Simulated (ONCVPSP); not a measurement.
# Beryllium: generating and testing an ONCV potential

Task: generate the file, and judge it by its errors in other configurations, its logarithmic derivatives, its ghosts and its cutoff.

The numbers are computed with ONCVPSP 4.0.1.1 (patched build) (PBE, scalar-relativistic, spin-unpolarised reference atom).

**1. Starting point**

Typed settings, in words:

| Item | Value |
| --- | --- |
| element | beryllium (Be, Z = 4) |
| type | optimised norm-conserving Vanderbilt (ONCV) |
| frozen core | none |
| valence charge | 4 |
| reference configuration | 1s2 2s2 |
| partial waves | 1s+2s: rc 0.65 bohr, ncon 3, nbas 7, qcut 22 1/bohr, 2 projectors; p scattering state at 0.02 Ha: rc 0.60 bohr, ncon 4, nbas 8, qcut 14.9 1/bohr, local; d scattering state at 0.08 Ha: rc 0.65 bohr, ncon 4, nbas 8, qcut 15 1/bohr, 2 projectors, debl 3.8 Ha |
| local potential | the p channel |
| core correction | not asked for |

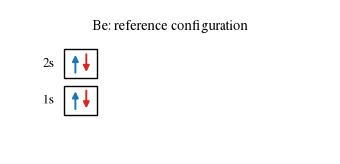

The outer shells as boxes. The arrows follow Hund's rule for the drawing; the calculation itself is spin-unpolarised.

**2. The generation run**

File Be.dat:

```
# ATOM AND REFERENCE CONFIGURATION
# atsym  z   nc   nv     iexc    psfile
  Be 4.00    0    2        4      upf
#
#   n    l    f
    1    0    2.00
    2    0    2.00
#
# PSEUDOPOTENTIAL AND OPTIMIZATION
# lmax
    2
#
#   l,   rc,      ep,       ncon, nbas, qcut
    0    0.65    0.00    3    7   22.00
    1    0.60    0.02    4    8   14.90
    2    0.65    0.08    4    8   15.00
#
# LOCAL POTENTIAL
# lloc, lpopt,  rc(5),   dvloc0
    1    5    0.60    0.00
#
# VANDERBILT-KLEINMAN-BYLANDER PROJECTORs
# l, nproj, debl
    0    2    1.60
    1    0    2.40
    2    2    3.80
#
# MODEL CORE CHARGE
# icmod, fcfact, rcfact
    0    0.00    0.00
#
# LOG DERIVATIVE ANALYSIS
# epsh1, epsh2, depsh
   -5.00    5.00    0.04
#
# OUTPUT GRID
# rlmax, drl
    6.00    0.01
#
# TEST CONFIGURATIONS
# ncnf
    4
# nvcnf
#   n    l    f
    2
    1    0    2.00
    2    0    1.00
#
    2
    1    0    2.00
    2    0    0.00
#
    2
    1    0    2.00
    2    0    1.50
#
    3
    1    0    2.00
    2    0    1.00
    2    1    1.00
#
```

Run with:

```bash
$ oncvpsp.x < Be.dat > Be.out
```

The output, Be.out (without the consistency checks and plot data):

```text
ONCVPSP  (Optimized Norm-Conservinng Vanderbilt PSeudopotential)
scalar-relativistic version 4.0.1.1, modified

#   n    l    f        energy (Ha)
    1    0    2.00    -3.9032592E+00
    2    0    2.00    -2.0615309E-01

Reference configufation results
  iterations    23
  all-electron total energy (Ha)   -1.46328711D+01

Begin loop to  construct optimized pseudo wave functions
and semi-local pseudopoentials for all angular momenta

Calculating optimized projector #   1

 for l=   0

    Fraction of norm inside rc  0.837735
    Optimizing pswf for qcut=  21.98 a_B^-1,  ecut= 241.47 Ha
    Residual kinetic energy error=  5.23D-08 Ha

    Energy error per electron        Cutoff
         Ha          eV             Ha
         0.01000     0.27211      106.93
         0.00100     0.02721      140.73
         0.00010     0.00272      168.73
         0.00001     0.00027      192.67

Calculating optimized projector #   2

 for l=   0

    Fraction of norm inside rc  0.019199
    Optimizing pswf for qcut=  21.98 a_B^-1,  ecut= 241.47 Ha
    Residual kinetic energy error=  7.20D-09 Ha

    Energy error per electron        Cutoff
         Ha          eV             Ha
         0.01000     0.27211       58.57
         0.00100     0.02721       99.82
         0.00010     0.00272      137.82
         0.00001     0.00027      169.39

   Wellstate for l =  1  n =  2
     eigenvalue =   0.0200
     asymptotic potential =   0.5200
     half-point radius =  4.1724

Calculating optimized projector #   1

 for l=   1

    Fraction of norm inside rc  0.014343
    Optimizing pswf for qcut=  14.93 a_B^-1,  ecut= 111.49 Ha
    Residual kinetic energy error=  2.57D-06 Ha

    Energy error per electron        Cutoff
         Ha          eV             Ha
         0.01000     0.27211       11.38
         0.00100     0.02721       31.91
         0.00010     0.00272       63.48
         0.00001     0.00027       87.13

   Wellstate for l =  2  n =  3
     eigenvalue =   0.0800
     asymptotic potential =   0.5800
     half-point radius = 20.6707

   Wellstate for l =  2  n =  4
     eigenvalue =   3.8800
     asymptotic potential =   4.3800
     half-point radius =  2.2624

Calculating optimized projector #   1

 for l=   2

    Fraction of norm inside rc  0.000004
    Optimizing pswf for qcut=  14.97 a_B^-1,  ecut= 112.08 Ha
    Residual kinetic energy error=  5.72D-10 Ha

    Energy error per electron        Cutoff
         Ha          eV             Ha
         0.01000     0.27211        0.34
         0.00100     0.02721        0.97
         0.00010     0.00272        2.37
         0.00001     0.00027        5.66

Calculating optimized projector #   2

 for l=   2

    Fraction of norm inside rc  0.008644
    Optimizing pswf for qcut=  14.97 a_B^-1,  ecut= 112.08 Ha
    Residual kinetic energy error=  3.53D-07 Ha

    Energy error per electron        Cutoff
         Ha          eV             Ha
         0.01000     0.27211       11.46
         0.00100     0.02721       23.20
         0.00010     0.00272       43.83
         0.00001     0.00027       78.12

Construct Vanderbilt / Kleinmman-Bylander projectors

B matrix Hermiticity error, ll=   0
   1   2    1.6317E-04

  Orthonormal projector coefficients -1.2099E+01 -1.8669E+00

B matrix Hermiticity error, ll=   2
   1   2    1.8198E-07

  Orthonormal projector coefficients -9.8763E-01  8.7213E-01

Pseudoatom total energy  -14.541998

Diagnostic tests using Vanderbilt-Kleinman-Bylander pseudopotentials
  1 or more projectors used as specified by nproj input data

   l    rcore       rmatch      e in        delta e   norm test  slope test

   0   0.6518857   0.6716784  -3.9032592  -0.0000295   1.0001117   1.0001200
   0   0.6518857   0.6716784  -0.2061531   0.0000050   1.0000496   1.0000588

   1   0.6031116   0.6214234   0.0200000   0.0000281   1.0000009   1.0000009

   2   0.6518857   0.6716784   0.0800000   0.0002114   1.0001072   1.0001072
   2   0.6518857   0.6716784   3.8800000   0.0003262   1.0001433   1.0001433

 Testing for bound ghosts
   n   l    E NL Schr. Eq   E Basis Diag.   E Cutoff

   1   0       -3.903289       -3.899842    442.83
   2   0       -0.206148        1.306776    442.83

 Testing for highly-localized positive-energy ghosts
       l    <radius>/rc     E Basis Diag.   E Cutoff

Test configuration 0

   n   l     f        eae           eps        diff
   1   0  2.0000   -3.90325919   -3.90328866   -2.95D-05
   2   0  2.0000   -0.20615309   -0.20614805    5.04D-06

    Total energies and differences
      AE_ref= -1.46328711D+01  AE_tst= -1.46328711D+01  dif=  0.00D+00
      PS_ref= -1.45419979D+01  PS_tst= -1.45419979D+01  dif= -3.55D-14
      PSP excitation error=  3.55D-14

Test configuration 1

   n   l     f        eae           eps        diff
   1   0  2.0000   -4.32864212   -4.32808581    5.56D-04
   2   0  1.0000   -0.50348368   -0.50345390    2.98D-05

    Total energies and differences
      AE_ref= -1.46328711D+01  AE_tst= -1.42818952D+01  dif=  3.51D-01
      PS_ref= -1.45419979D+01  PS_tst= -1.41910337D+01  dif=  3.51D-01
      PSP excitation error=  1.17D-05

Test configuration 2

   n   l     f        eae           eps        diff
   1   0  2.0000   -4.86129754   -4.85956577    1.73D-03

    Total energies and differences
      AE_ref= -1.46328711D+01  AE_tst= -1.36223199D+01  dif=  1.01D+00
      PS_ref= -1.45419979D+01  PS_tst= -1.35315217D+01  dif=  1.01D+00
      PSP excitation error=  7.51D-05

Test configuration 3

   n   l     f        eae           eps        diff
   1   0  2.0000   -4.10095771   -4.10076180    1.96D-04
   2   0  1.5000   -0.34904321   -0.34903074    1.25D-05

    Total energies and differences
      AE_ref= -1.46328711D+01  AE_tst= -1.44946650D+01  dif=  1.38D-01
      PS_ref= -1.45419979D+01  PS_tst= -1.44037947D+01  dif=  1.38D-01
      PSP excitation error=  2.93D-06

Test configuration 4

   n   l     f        eae           eps        diff
   1   0  2.0000   -3.95544474   -3.95452107    9.24D-04
   2   0  1.0000   -0.22655532   -0.22652517    3.01D-05
   2   1  1.0000   -0.09315356   -0.09315775   -4.19D-06

    Total energies and differences
      AE_ref= -1.46328711D+01  AE_tst= -1.45001177D+01  dif=  1.33D-01
      PS_ref= -1.45419979D+01  PS_tst= -1.44092595D+01  dif=  1.33D-01
      PSP excitation error=  1.50D-05
```

Wall time 3.3 s (1 thread of Neoverse-V2, shared host).

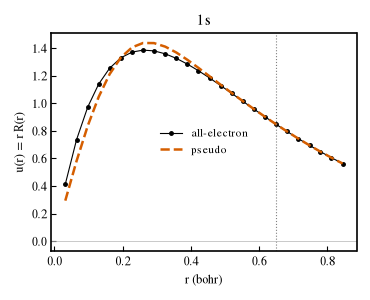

All-electron and pseudo partial waves (1s), with the matching radii dotted. The curves join 26 sampled radii.

**3. The configuration tests of the same run**

Excitation and ionisation energies from 1s2 2s2, with the error of the potential.

```tsv
valence configuration	charge	ΔE all-electron (eV)	error AE − PS (meV)
1s2 2s1	+1	9.551	+0.3
1s2 2s0	+2	27.499	+2.0
1s2 2s1.5	+0.5	3.761	+0.1
1s2 2s1 2p1	0	3.612	+0.4
```

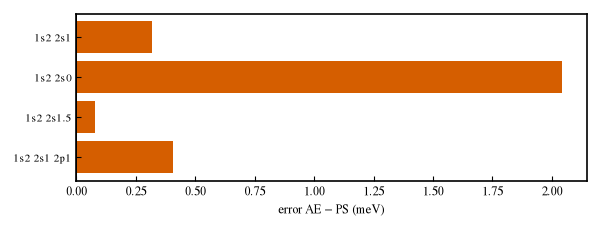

Error of the potential in each test configuration.

**4. Does it scatter like the atom?**

Taken from the files of the generation run. The phase is arctan(r·R′/R) of the radial function R, unwrapped, with energies in Ha. A pole is an energy at which the radial function vanishes at the test radius. The pseudo phase is shifted by a multiple of π to meet the all-electron one at the reference energy. Levels narrower than the energy grid can be missing from the poles. The last column is the largest difference on the grid between −0.5 and +0.5 Ha.

| channel | radius (bohr) | reference (Ha) | poles AE | poles PS | window around the reference with phases within 0.05 rad (Ha) | largest difference near zero (rad) |
| --- | --- | --- | --- | --- | --- | --- |
| s | 0.66 | -0.21 | -1.37 | -1.37 | the whole range | 0.000 |
| p | 0.61 | 0.02 | none | none | the whole range | 0.000 |
| d | 0.66 | 0.08 | none | none | the whole range | 0.000 |

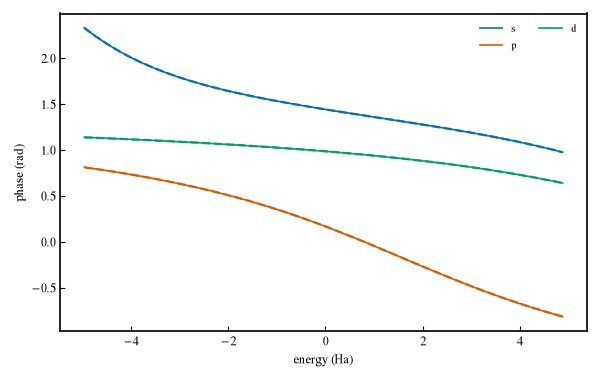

Phases by channel: all-electron solid, pseudo dashed.

**5. Convergence and ghost test**

Read off the output, the cutoffs (Ha) at which the residual kinetic energy of the hardest occupied pseudo-wave falls to 1 and 0.1 mHa per electron: 141 Ha and 169 Ha.

The program's own ghost test: no bound ghost flagged; no localised positive-energy state flagged.

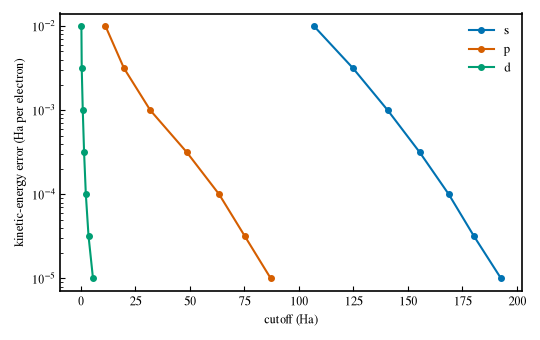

Convergence profile of the first projector's wave in each channel.

**6. Outcome**

| quantity | value |
| --- | --- |
| cutoffs for 1 and 0.1 mHa per electron, occupied waves | 141 Ha and 169 Ha |
| bound ghosts | none found |
| GHOST(+) flags | none at low energy |
| largest test error (AE − PS) | +2.0 meV, for 1s2 2s0 |
| largest phase difference near zero energy, channels read | 0.000 rad |

What this shows: By total energies transferability is very good: the largest error is 2.0 meV on 27.5 eV, for 1s2 2s0. It counts as very hard, with 141 Ha needed at the looser tolerance. At the looser tolerance the 1s wave is the slowest; 2s needs 100 Ha. The program's ghost test flags no bound state. Near zero energy the phases of the channels with partial waves agree within 0.001 rad. These are tests on the free atom; a crystal test is still owed.
